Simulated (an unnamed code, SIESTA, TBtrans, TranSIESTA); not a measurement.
## Transport through two Al(111) faces with their outer planes 3.9 Å apart

Aim: how much does the transmission of two Al(111) faces with their outer planes 3.9 Å apart hang on the level of theory, and what does each level cost? The current runs along the third cell vector; the first and last atoms are layers of the leads.

Method: PBE, numerical atomic orbitals (DZP), PseudoDojo norm-conserving files converted to PSML; other levels are named step by step, in the first sound run; inputs show where later runs differ, in SIESTA 5.4.2, TranSIESTA 5.4.2, TBtrans 5.4.2 and the unnamed code.

**1. The structure**

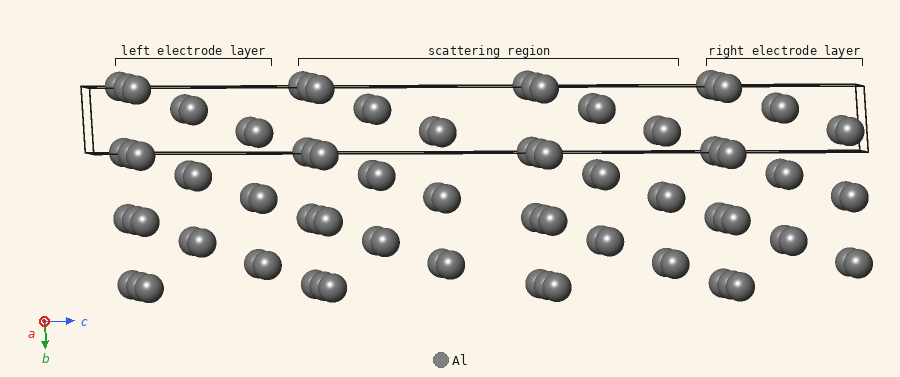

Start, viewed from the side, with the c axis across the page; aluminium grey. 2×3×1 cells are drawn. Some periodic images of atoms are drawn too.

The cell holds 12 atoms: 12 Al. Its edges and angles: a = 2.857 Å, b = 2.857 Å, c = 29.557 Å, α = 90.0°, β = 90.0°, γ = 60.0°. Regions: left electrode layer, 3 atoms (3 Al); scattering region, 6 atoms (6 Al); right electrode layer, 3 atoms (3 Al). The structure's axis is c.

As a file:

```
Al
1.0
     2.85671    0.00000    0.00000
     1.42836    2.47398    0.00000
     0.00000    0.00000   29.55745
Al
12
Cartesian
  0.0000 0.0000 1.1662
  1.4284 0.8247 3.4987
  2.8567 1.6493 5.8312
  0.0000 0.0000 8.1637
  1.4284 0.8247 10.4962
  2.8567 1.6493 12.8287
  0.0000 0.0000 16.7287
  1.4284 0.8247 19.0612
  2.8567 1.6493 21.3937
  0.0000 0.0000 23.7262
  1.4284 0.8247 26.0587
  2.8567 1.6493 28.3912
```

**2. One principal layer of the lead**

First the electrode alone: a periodic run of one principal layer, saved for the self-energies. Its Fermi level is the reference for all that follows.

The input, ELEC.fdf:

```
SystemLabel ELEC
NumberOfAtoms 3
NumberOfSpecies 1
%block ChemicalSpeciesLabel
  1 13 Al
%endblock ChemicalSpeciesLabel
LatticeConstant 1.0 Ang
%block LatticeVectors
  2.856711 0.000000 0.000000
  1.428356 2.473985 0.000000
  0.000000 0.000000 6.997485
%endblock LatticeVectors
AtomicCoordinatesFormat Ang
%block AtomicCoordinatesAndAtomicSpecies
  0.000000 0.000000 1.166248 1
  1.428356 0.824662 3.498743 1
  2.856711 1.649323 5.831238 1
%endblock AtomicCoordinatesAndAtomicSpecies
XC.Functional GGA
XC.Authors PBE
PAO.BasisSize DZP
PAO.EnergyShift 0.01 Ry
PAO.SplitNorm 0.15
Mesh.Cutoff 250 Ry
ElectronicTemperature 300 K
Spin non-polarized
MaxSCFIterations 200
SCF.MustConverge true
SCF.DM.Tolerance 0.0001
SCF.H.Tolerance 0.001 eV
SCF.Mixer.Method Pulay
SCF.Mixer.Weight 0.05
SCF.Mixer.History 10
WriteMullikenPop 1
%block kgrid.MonkhorstPack
  10 0 0 0.0
  0 10 0 0.0
  0 0 14 0.0
%endblock kgrid.MonkhorstPack
Diag.ParallelOverK true
TS.HS.Save true
TS.DE.Save true
```

Started as:

```sh
> OMP_NUM_THREADS=1 mpirun -n 4 siesta ELEC.fdf > dzp.lead.out
```

Log:

```text
[set-up: chosen lines alone; mixer, timer, moment and ruler lines and repeats of a warning are left out throughout]
                           *  WELCOME TO SIESTA  *
reinit: Reading from file ELEC.fdf
reinit: System Label: ELEC
%block PAO.Basis                 # Define Basis set
# WARNING: This information might be incomplete!
Al                    2                    # Species label, number of l-shells
 n=3   0   2                         # n, l, Nzeta
   6.130      4.449
   1.000      1.000
 n=3   1   2 P   1                   # n, l, Nzeta, Polarization, NzetaPol
   7.969      5.883
   1.000      1.000
%endblock PAO.Basis
siesta: System type = bulk
initatomlists: Number of atoms, orbitals, and projectors:      3    39    54
redata: Spin configuration                          = none
redata: Mesh Cutoff                                 =   250.0000 Ry
redata: Max. number of SCF Iter                     =      200
Total number of electrons:     9.000000
siesta: k-grid: Number of k-points = 760
Attempting to read DM from file... Failed...
InitMesh: MESH = 24 x 24 x 72 = 41472
InitMesh: Mesh cutoff (required, used) =   250.000   260.094 Ry
[...]
iscf     Eharris(eV)        E_KS(eV)     FreeEng(eV)     dDmax    Ef(eV) dHmax(eV)
   scf:    1     -180.318969     -188.918706     -188.922115  1.649283 -4.521810  0.068800
   scf:    2     -188.919394     -188.919050     -188.922473  0.001821 -4.523601  0.065170
   scf:    3     -188.924782     -188.921995     -188.925636  0.031038 -4.556494  0.000703
   scf:    4     -188.922000     -188.921998     -188.925637  0.000237 -4.556341  0.000386
   scf:    5     -188.921997     -188.921998     -188.925637  0.000096 -4.556572  0.000046
SCF Convergence by DM+H criterion
max |DM_out - DM_in|         :     0.0000958311
max |H_out - H_in|      (eV) :     0.0000460933
SCF cycle converged after 5 iterations
[...]
siesta: E_KS(eV) =             -188.9220
[...]
Max    0.000001    constrained
[...]
siesta: Final energy (eV):
siesta:  Band Struct. =     -82.033677
siesta:       Kinetic =      69.323179
siesta:       Hartree =       0.282152
siesta:         Edftu =       0.000000
siesta:       Eso     =       0.000000
siesta:    Ext. field =       0.000000
siesta:         Exch. =     -75.419854
siesta:         Corr. =     -12.986042
siesta:     Bulk bias =       0.000000
siesta:   Exch.-corr. =     -88.405896
siesta:  Ion-electron =     -63.379743
siesta:       Ion-ion =    -106.741689
siesta:       Ekinion =       0.000000
siesta: D3 dispersion =       0.000000
siesta:         Total =    -188.921998
siesta:         Fermi =      -4.556572
[...]
WARNING: BASIS_ENTHALPY and BASIS_HARRIS_ENTHALPY files are deprecated. They will be removed in future releases.
[...]
Mulliken Atomic Populations:
Atom #   charge [q] valence [e]  Species
     1     0.000000    3.000000  Al
     2    -0.000000    3.000000  Al
     3    -0.000000    3.000000  Al
--------------------
 Total    -0.000000
[...]
Job completed
Job completed
```

Wall time 10 s (4 MPI ranks of Arm Neoverse V1, shared host); peak memory 0.67 GiB.

Numbers from this step:

```
free energy                                    : -188.9256 eV
Fermi energy                                   : -4.557 eV
orbitals                                       : 39
largest coupling past the next principal layer : 1.08e-7 eV
```

SIESTA lists orbital radii in bohr. The longest on the lead's atoms, 7.97 bohr, is 4.22 Å, so two such orbitals overlap up to 8.43 Å; the nearest atoms of layers two apart are 9.47 Å apart. The projectors of the pseudopotentials let the Hamiltonian reach a little farther than the overlap.

The open system couples each principal layer to its neighbours alone. The stored Hamiltonian's elements past the next layer are 1.1e-7 eV at most, small enough to leave out.

**3. Self-consistent junction, 0 V, case PBE, DZP**

This step: PBE, numerical atomic orbitals (DZP), PseudoDojo norm-conserving files converted to PSML; open system by non-equilibrium Green functions (TranSIESTA 5.4.2).

The scattering region is made self-consistent with the leads attached; the density comes from a contour in the complex plane, and the charge is free to flow in or out.

The input, DEV.fdf:

```
SystemLabel DEV
NumberOfAtoms 12
NumberOfSpecies 1
%block ChemicalSpeciesLabel
  1 13 Al
%endblock ChemicalSpeciesLabel
LatticeConstant 1.0 Ang
%block LatticeVectors
  2.856711 0.000000 0.000000
  1.428356 2.473985 0.000000
  0.000000 0.000000 29.557446
%endblock LatticeVectors
AtomicCoordinatesFormat Ang
%block AtomicCoordinatesAndAtomicSpecies
  0.000000 0.000000 1.166248 1
  1.428356 0.824662 3.498743 1
  2.856711 1.649323 5.831238 1
  0.000000 0.000000 8.163733 1
  1.428356 0.824662 10.496228 1
  2.856711 1.649323 12.828723 1
  0.000000 0.000000 16.728723 1
  1.428356 0.824662 19.061218 1
  2.856711 1.649323 21.393713 1
  0.000000 0.000000 23.726208 1
  1.428356 0.824662 26.058703 1
  2.856711 1.649323 28.391198 1
%endblock AtomicCoordinatesAndAtomicSpecies
XC.Functional GGA
XC.Authors PBE
PAO.BasisSize DZP
PAO.EnergyShift 0.01 Ry
PAO.SplitNorm 0.15
Mesh.Cutoff 250 Ry
ElectronicTemperature 300 K
Spin non-polarized
MaxSCFIterations 200
SCF.MustConverge true
SCF.DM.Tolerance 0.002
SCF.H.Tolerance 0.03 eV
TS.SCF.DM.Tolerance 0.0001
TS.SCF.H.Tolerance 2.205e-04 Ry
SCF.Mixer.Method Pulay
SCF.Mixer.Weight 0.05
SCF.Mixer.History 10
WriteMullikenPop 1
%block kgrid.MonkhorstPack
  10 0 0 0.0
  0 10 0 0.0
  0 0 2 0.0
%endblock kgrid.MonkhorstPack
%block TS.Elecs
  Left
  Right
%endblock TS.Elecs
%block TS.Elec.Left
  HS ELEC.TSHS
  DM-init bulk
  chemical-potential Left
  semi-inf-direction -A3
  electrode-position 1
  bulk true
  Eta 0.0001 eV
  Out-of-core true
  tbt.Out-of-core false
%endblock TS.Elec.Left
%block TS.Elec.Right
  HS ELEC.TSHS
  DM-init bulk
  chemical-potential Right
  semi-inf-direction +A3
  electrode-position end -1
  bulk true
  Eta 0.0001 eV
  Out-of-core true
  tbt.Out-of-core false
%endblock TS.Elec.Right
%block TS.ChemPots
  Left
  Right
%endblock TS.ChemPots
%block TS.ChemPot.Left
  mu V/2
  contour.eq
    begin
      C-Left
      T-Left
    end
%endblock TS.ChemPot.Left
%block TS.Contour.C-Left
  part circle
  from -30.0 eV + V/2 to -10 kT + V/2
  points 25
  method g-legendre
%endblock TS.Contour.C-Left
%block TS.Contour.T-Left
  part tail
  from prev to inf
  points 10
  method g-fermi
%endblock TS.Contour.T-Left
%block TS.ChemPot.Right
  mu -V/2
  contour.eq
    begin
      C-Right
      T-Right
    end
%endblock TS.ChemPot.Right
%block TS.Contour.C-Right
  part circle
  from -30.0 eV - V/2 to -10 kT - V/2
  points 25
  method g-legendre
%endblock TS.Contour.C-Right
%block TS.Contour.T-Right
  part tail
  from prev to inf
  points 10
  method g-fermi
%endblock TS.Contour.T-Right
TS.Elecs.Neglect.Principal true
TS.Contours.Eq.Pole 2.5 eV
%block TS.Contours.nEq
  neq
%endblock TS.Contours.nEq
%block TS.Contour.nEq.neq
  part line
  from -|V|/2 - 5 kT to |V|/2 + 5 kT
  delta 0.02 eV
  method mid-rule
%endblock TS.Contour.nEq.neq
Diag.ParallelOverK true
SaveElectrostaticPotential true
DM.UseSaveDM true
SolutionMethod transiesta
TS.Voltage 0 eV
TS.SCF.dQ.Converge false
TS.Contours.nEq.Eta 0.005 eV
```

Started as:

```sh
> OMP_NUM_THREADS=1 mpirun -n 4 siesta DEV.fdf > dzp.scf0.out
```

Log:

```text
[set-up: chosen lines alone; mixer, timer, moment and ruler lines and repeats of a warning are left out throughout]
                           *  WELCOME TO SIESTA  *
reinit: Reading from file DEV.fdf
reinit: System Label: DEV
# WARNING: This information might be incomplete!
siesta: System type = bulk
initatomlists: Number of atoms, orbitals, and projectors:     12   156   216
redata: Spin configuration                          = none
redata: Mesh Cutoff                                 =   250.0000 Ry
redata: Max. number of SCF Iter                     =      200
Total number of electrons:    36.000000
siesta: k-grid: Number of k-points = 116
Electrode: Left has very few k-points in the semi-infinite direction, at least 20 is recommended.
ts: Voltage                                         =    0.0000 Volts
ts: Electronic temperature                          =  300.000000 K
ts: Solution method                                 =    BTD
ts:           >> Electrodes <<
ts: >> Left
ts:   Semi-infinite direction for electrode         = negative wrt. E3
ts:   Chemical shift                                =    0.000000 eV
ts:   Electronic temperature                        =  300.000000 K
ts:   Bulk H, S in electrode region                 =    T
ts: >> Right
ts:   Semi-infinite direction for electrode         = positive wrt. E3
ts:   Chemical shift                                =    0.000000 eV
ts:   Electronic temperature                        =  300.000000 K
ts:   Bulk H, S in electrode region                 =    T
ts:            >> Residual contour <<
ts:    Number of poles                              =   16
ts:          >> Equilibrium contour <<
 Left principal cell is extending out with 384 elements:
    Atom 3 connects with atom 1
    Orbital 37 connects with orbital 11
    Hamiltonian value: |H(37,6368)|@R=2 =  0.108E-06 eV
    Overlap          :  S(37,6368)|@R=2 =   0.00
 Right principal cell is extending out with 384 elements:
    Atom 1 connects with atom 3
    Orbital 11 connects with orbital 37
    Hamiltonian value: |H(11,9826)|@R=-2 =  0.108E-06 eV
    Overlap          :  S(11,9826)|@R=-2 =   0.00
Attempting to read DM, EDM from TSDE file... Failed...
Attempting to read DM from file... Failed...
transiesta: Initialization run using siesta
InitMesh: MESH = 24 x 24 x 288 = 165888
InitMesh: Mesh cutoff (required, used) =   250.000   260.094 Ry
[...]
iscf     Eharris(eV)        E_KS(eV)     FreeEng(eV)     dDmax    Ef(eV) dHmax(eV)
   scf:    1     -721.569704     -754.538471     -754.551990  1.649201 -4.511984 10.177063
   scf:    2     -741.257444     -751.169566     -751.183893  0.018869 -4.714172 32.484502
   scf:    3     -755.769705     -755.030072     -755.043016  0.009691 -4.546014  2.709154
   scf:    4     -755.076731     -755.086362     -755.099502  0.002920 -4.546999  1.446196
   scf:    5     -755.134642     -755.119862     -755.133558  0.008145 -4.605674  0.280966
   scf:    6     -755.123017     -755.123871     -755.137965  0.004996 -4.627223  1.079835
   scf:    7     -754.805075     -755.032192     -755.047123  0.012178 -4.779003  5.119766
   scf:    8     -755.166938     -755.119654     -755.134699  0.003299 -4.780329  1.823484
   scf:    9     -755.127585     -755.123814     -755.138881  0.000693 -4.783255  1.521715
   scf:   10     -755.126746     -755.125630     -755.140919  0.007816 -4.843525  1.465604
   scf:   11     -755.124012     -755.124916     -755.140182  0.000356 -4.840450  1.485474
   scf:   12     -755.126317     -755.133237     -755.148528  0.001362 -4.847957  0.484456
   scf:   13     -755.134052     -755.134130     -755.149417  0.000334 -4.849338  0.024114
SCF Convergence by DM+H criterion
max |DM_out - DM_in|         :     0.0003337024
max |H_out - H_in|      (eV) :     0.0241144242
SCF cycle converged after 13 iterations
[...]
*  WELCOME TO TRANSIESTA  *
[...]
transiesta: Initializing bulk DM in electrodes.
[...]
transiesta: Charge distribution, target =     36.00000
Total charge                  [Q]  :     36.01027
Device                        [D]  :     17.04511
Left                          [E1] :     8.03303
Left                 / device [C1] :     0.96606
Right                         [E2] :     8.03303
Right                / device [C2] :     0.96606
Other                         [O]  :      0.96697
Excess charge                [dQ]  :  1.02701E-02
ts-q:         D        E1        C1        E2        C2         dQ
ts-q:    16.846     8.033     0.809     8.033     0.805 -0.507E+00
[...]
iscf     Eharris(eV)        E_KS(eV)     FreeEng(eV)     dDmax    Ef(eV) dHmax(eV)
ts-scf:    1     -932.156345     -940.982857     -940.982857  0.072119 -4.849338  6.698559
ts-q:    18.530     8.033     1.197     8.033     1.195  0.196E+01
ts-scf:    2     -912.593992     -941.151995     -941.151995  1.455801 -4.849338 34.202864
ts-q:    18.279     8.033     1.193     8.033     1.193  0.170E+01
ts-scf:    3     -962.331611     -953.503739     -953.503739  0.942603 -4.849338 21.121178
ts-q:    17.241     8.033     1.022     8.033     1.085  0.381E+00
ts-scf:    4     -941.841553     -950.577390     -950.577390  0.569919 -4.849338 10.122100
ts-q:    17.225     8.033     1.054     8.033     1.051  0.363E+00
ts-scf:    5     -950.676730     -950.816409     -950.816409  0.024806 -4.849338  4.726930
ts-q:    17.080     8.033     0.983     8.033     0.979  0.752E-01
ts-scf:    6     -945.317445     -948.299612     -948.299612  0.034902 -4.849338  1.200101
ts-q:    17.056     8.033     0.955     8.033     0.944 -0.113E-01
ts-scf:    7     -946.247550     -947.300867     -947.300867  0.013427 -4.849338  0.854524
ts-q:    17.047     8.033     0.989     8.033     0.988  0.565E-01
ts-scf:    8     -949.043244     -948.179531     -948.179531  0.015113 -4.849338  0.771321
ts-q:    17.043     8.033     0.977     8.033     0.978  0.315E-01
ts-scf:    9     -947.577546     -947.884519     -947.884519  0.004166 -4.849338  0.441961
ts-q:    17.032     8.033     0.977     8.033     0.977  0.189E-01
ts-scf:   10     -947.624991     -947.757519     -947.757519  0.001740 -4.849338  0.300441
ts-q:    17.020     8.033     0.978     8.033     0.982  0.120E-01
ts-scf:   11     -947.649827     -947.705712     -947.705712  0.001660 -4.849338  0.430270
ts-q:    17.023     8.033     0.976     8.033     0.976  0.787E-02
ts-scf:   12     -947.590781     -947.649724     -947.649724  0.002408 -4.849338  0.287682
ts-q:    17.023     8.033     0.972     8.033     0.971 -0.145E-02
ts-scf:   13     -947.407507     -947.530731     -947.530731  0.001669 -4.849338  0.156999
ts-q:    17.017     8.033     0.962     8.033     0.964 -0.238E-01
ts-scf:   14     -946.974088     -947.258422     -947.258422  0.003759 -4.849338  0.418687
ts-q:    17.032     8.033     0.969     8.033     0.969  0.312E-02
ts-scf:   15     -947.859492     -947.556857     -947.556857  0.004263 -4.849338  0.051388
ts-q:    17.030     8.033     0.967     8.033     0.968 -0.229E-02
ts-scf:   16     -947.434319     -947.496543     -947.496543  0.000808 -4.849338  0.032987
ts-q:    17.031     8.033     0.968     8.033     0.968 -0.341E-03
ts-scf:   17     -947.541697     -947.518820     -947.518820  0.000255 -4.849338  0.004100
ts-q:    17.031     8.033     0.968     8.033     0.968 -0.333E-03
ts-scf:   18     -947.519847     -947.519332     -947.519332  0.000088 -4.849338  0.002418
SCF Convergence by DM+H criterion
max |DM_out - DM_in|         :     0.0000877609
max |H_out - H_in|      (eV) :     0.0024175170
     Q(TS) - Q(dev)          :    -0.0003325404
SCF cycle converged after 18 iterations
[...]
siesta: E_KS(eV) =             -755.1026
[...]
Max    0.346012    constrained
[...]
Max    0.346012    constrained
[...]
transiesta: Charge distribution, target =     36.00000
Total charge                  [Q]  :     35.99967
Device                        [D]  :     17.03074
Left                          [E1] :     8.03303
Left                 / device [C1] :     0.96794
Right                         [E2] :     8.03303
Right                / device [C2] :     0.96796
Other                         [O]  :      0.96697
Excess charge                [dQ]  : -3.32540E-04
[...]
siesta: Final energy (eV):
siesta:  Band Struct. =    -334.940023
siesta:       Kinetic =     273.747826
siesta:       Hartree =      98.441128
siesta:         Edftu =       0.000000
siesta:       Eso     =       0.000000
siesta:    Ext. field =       0.000000
siesta:         Exch. =    -300.130585
siesta:         Corr. =     -51.372303
siesta:     Bulk bias =       0.000000
siesta:   Exch.-corr. =    -351.502888
siesta:  Ion-electron =    -454.205577
siesta:       Ion-ion =    -321.583096
siesta:       Ekinion =       0.000000
siesta: D3 dispersion =       0.000000
siesta:         Total =    -755.102607
ts:         E-dN  =       0.000000
ts:     Band Stru =    -176.132099
ts:       Kinetic =     140.873124
ts:      Ion-elec =    -513.747600
ts:         Total =    -947.519332
siesta:         Fermi =      -4.849338
siesta: Atomic forces (eV/Ang):
siesta:      1   -0.000001   -0.000005    0.001536
siesta:      2   -0.000001   -0.000000   -0.012976
siesta:      3    0.000000   -0.000001   -0.204433
siesta:      4    0.000000    0.000001    0.024137
siesta:      5   -0.000000   -0.000000   -0.040544
siesta:      6    0.000001    0.000001    0.345382
siesta:      7   -0.000000   -0.000000   -0.346012
siesta:      8   -0.000001   -0.000001    0.039981
siesta:      9    0.000000    0.000001   -0.024428
siesta:     10    0.000000   -0.000001    0.204621
siesta:     11   -0.000001   -0.000000    0.013595
siesta:     12   -0.000003   -0.000001   -0.000861
siesta: ----------------------------------------
siesta:    Tot   -0.000004   -0.000006   -0.000000
[...]
WARNING: BASIS_ENTHALPY and BASIS_HARRIS_ENTHALPY files are deprecated. They will be removed in future releases.
[...]
Mulliken Atomic Populations:
Atom #   charge [q] valence [e]  Species
     1     0.000003    2.999997  Al
     2     0.000284    2.999716  Al
     3    -0.000770    3.000770  Al
     4     0.023144    2.976856  Al
     5     0.026585    2.973415  Al
     6    -0.049064    3.049064  Al
     7    -0.049063    3.049063  Al
     8     0.026583    2.973417  Al
     9     0.023124    2.976876  Al
    10    -0.000779    3.000779  Al
    11     0.000283    2.999717  Al
    12     0.000002    2.999998  Al
--------------------
 Total     0.000333
[...]
Job completed
Job completed
```

Wall time 93 s (4 MPI ranks); peak memory 0.95 GiB.

Numbers from this step:

| Item | Value |
| --- | --- |
| orbitals | 156 |
| excess charge of the open region | -3.33e-4 e |

[end of part 1 of 4]

[Logs are printed without paths, hosts, clocks, repeated set-up lines and the standing remarks that a program may print on its own settings, such as how far it seeks lower states.]

[Hosts, paths, dates, database ids (printed as entryN), source tags and the programs' standing remarks are cut or masked in the printed files.]

[The hand estimate by Mott's formula is printed only where it lies within 25 % of the full integral.]
